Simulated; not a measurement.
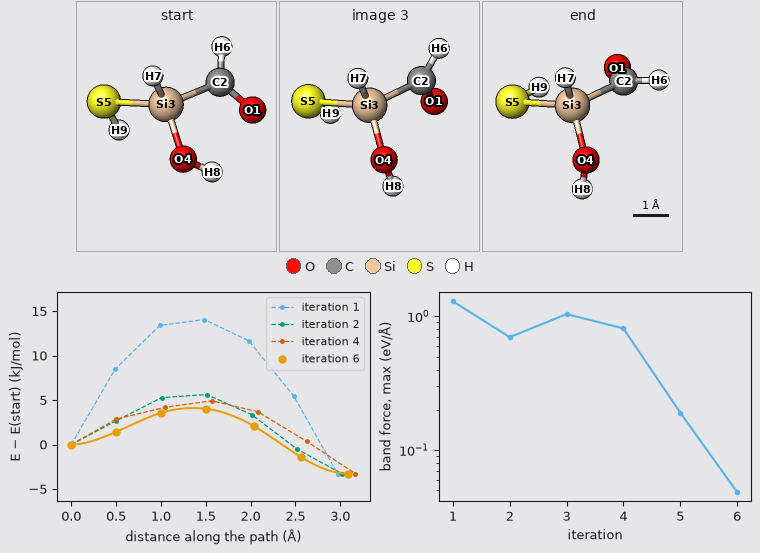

A nudged-elastic-band calculation for CH4O2SSi. Images are numbered from 0 (start) to 6 (end). The plot follows the band through its iterations. A ball-and-stick model, seen from a free direction.

Theory: RKS CAM-B3LYP-D4/6-31G. Settings: 5 movable images; climbing image; force threshold 0.05 eV/Å; iteration limit 60; starting path by image-dependent pair potential.

> How did the profile develop, and is the result final?

The result is final at these settings. The band converged in 6 iterations. The largest component of the band force went from 1.3 to 0.049 eV/Å. The climbing image converged on the top of the path. Its vibrational analysis gives one imaginary mode (66i cm⁻¹), as a transition state must have. The first iteration put the highest image at 14.1 kJ/mol. Forward barrier 4.0 kJ/mol, backward barrier 7.3 kJ/mol, with image 3 at the top; the reaction energy is −3.3 kJ/mol.

The run took about 2.3 core-minutes on a shared host.
